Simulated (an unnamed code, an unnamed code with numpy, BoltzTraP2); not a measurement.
## LuAlP2 (invented, CuAu-ordered zincblende type): hole mobility, acoustic against temperature, fitted and tested on a withheld row

System: LuAlP2 (invented, CuAu-ordered zincblende type), 1 Al, 1 Lu and 2 P in the cell, space group P-4m2. Cell as run: a = 4.022, b = 4.022, c = 5.988 Å, angles 90.0, 90.0, 90.0°, 4 atoms. From the study “LuAlP2 (invented, CuAu-ordered zincblende type): polar coupling, polarons and model mobilities”.

Method: DFT PBEsol, scalar-relativistic, plane waves, PAW (unnamed code). Settings shared by all rows: cutoff 420 eV. The relaxation-time mobilities include in-scattering, computed again from the inputs after a first pass without it. The continuum model cannot tell whether a carrier traps itself on a few atoms, as holes do in many halides and oxides. Two models stand side by side: the polaron model dresses the carrier and counts polar modes alone, while the relaxation-time model keeps the bare mass and adds acoustic and impurity scattering, so their mobilities need not agree. Hellwarth's formula also reads low where kT is well under the phonon energy, by about 3kT/2ħω. These are closed-form models on parabolic, isotropic bands, good for trends.

Models at n = N_ionised = 1e16 cm^-3; no intervalley or optical deformation scattering.

The table, with one value held back:

```
temperature (K)  hole mobility, acoustic (cm²/Vs)
            100                             648.0
            150                             353.0
            200                             229.0
            300                             125.0
            400                                 ?
            500                              57.9
            700                              35.0
```

**Question.** Choose a law, fit it, and give the withheld hole mobility, acoustic (temperature = 400 K).

**Law.** Phonon-limited mobilities often follow a power of the temperature over a limited range, a straight line of ln μ against ln T. Only rows from 200 K up are used. In symbols, ln μ = c0 + c1 ln T, with hole mobility, acoustic in cm²/Vs.

**Fit.** Least squares on 4 rows: the means are 5.94195 for ln T and 4.469 for ln μ; the sums about the means are Sxx = 0.916402 and Sxy = -1.37495. So c1 = Sxy/Sxx = -1.5004 and c0 = 4.469 − c1 × 5.94195 = 13.384.

```
temperature (K)    ln T    ln μ  computed     fit  computed − fit
            200  5.2983  5.4337     229.0  229.16           -0.16
            300  5.7038  4.8283     125.0  124.71            0.29
            500  6.2146  4.0587      57.9   57.95           -0.05
            700  6.5511  3.5553      35.0   34.98            0.02
```

The exponent is c1 = -1.5, so μ goes as T^-1.5 over this range. This recovers the T^(−3/2) law that the deformation-potential formula has built in.

**Prediction.** At temperature = 400 K, ln T = 5.9915, the fit gives ln μ = 4.3944, so the law predicts 80.99 cm²/Vs. The computed value is 81.0 cm²/Vs, within one unit of its last digit of the prediction. The row lies between fitted rows, so this is an interpolation.

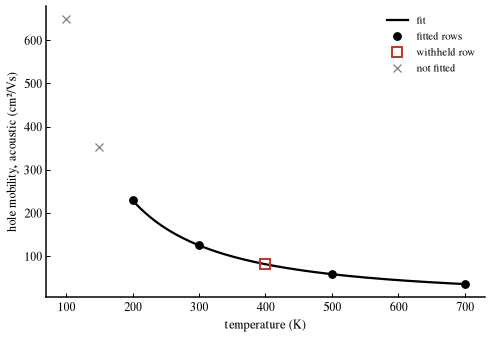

The rows, the fitted law and the withheld row.

Wall times in the study that this comes from, which may hold more runs than are used here (PBEsol, LuAlP2, 4 atoms), all on 2 threads of Intel Xeon Platinum 8488C (Sapphire Rapids), shared host:

| program | run | k-mesh | cutoff | dense mesh | runs | wall time |
| --- | --- | --- | --- | --- | --- | --- |
| unnamed code | SCF | 4×4×4 | 420 eV | – | 1 | 1.7 s |
| unnamed code | cell relaxation | 6×6×4 | 420 eV | – | 1 | 15 s |
| unnamed code | cell relaxation | 8×8×6 | 420 eV | – | 2 | 11 to 24 s each |
| unnamed code | SCF | 8×8×6 | 420 eV | – | 2 | 5.9 s each |
| unnamed code | SCF, dense-mesh levels and bands, from a saved state | 8×8×6 | 420 eV | 14×14×10 | 1 | 18 s |
| unnamed code | SCF and states at listed k-points, from a saved state | 8×8×6 | 420 eV | – | 1 | 17 s |
| BoltzTraP2 | BoltzTraP2 interpolation and integration | – | – | 14×14×10 | 1 | 4.2 s |
| unnamed code | relaxation of atoms and states at listed k-points | 6×6×4 | 420 eV | – | 6 | 9.2 to 21 s each |
| unnamed code | DFPT phonons | 8×8×6 | 420 eV | – | 1 | 3 min |

[Launcher and loader lines and one remark on files are left out of these logs.]

[Logs are printed without paths, hosts, clocks, repeated set-up lines and the standing remarks that a program may print on its own settings, such as how far it seeks lower states.]

[Hosts, paths, dates, database ids (printed as entryN), source tags and the programs' standing remarks are cut or masked in the printed files.]
